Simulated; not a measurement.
# Neighbours in ZnBr₂, shell by shell

ZnBr₂ (space group P4₂/nmc, No. 137), a = 3.916 Å and c = 13.419 Å. Cell and atoms were relaxed with PBE.

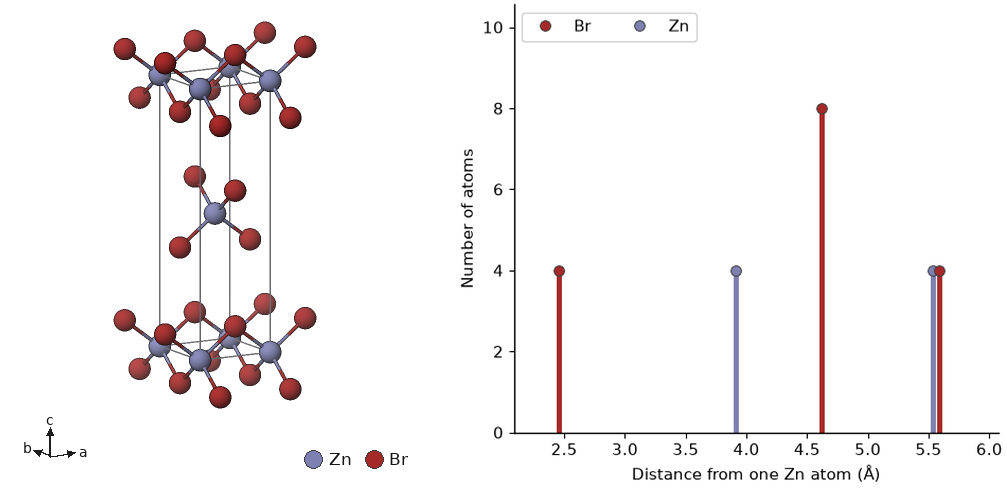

Counting outward from one Zn, the atoms come in shells: 4 Br at 2.45 Å, 4 Zn at 3.92 Å, 8 Br at 4.62 Å and 4 Zn at 5.54 Å. A pair distribution function has its peaks at these distances, each broadened by the atoms' motion. The nearest other Zn atoms lie 3.92 Å away, 1.60 times as far as the first shell.

```
distance (Å)  element  atoms
       2.454       Br      4
       3.916       Zn      4
       4.622       Br      8
       5.538       Zn      4
       5.585       Br      4
```

The structure was constructed for the calculation and doesn't come from an experiment.

Cost of the run (cell relaxation, PBE, ZnBr2, 6 atoms, k-mesh 6×6×2, cutoff 420 eV): 5.2 s of wall time on 4 threads of Arm Neoverse V2, shared host.
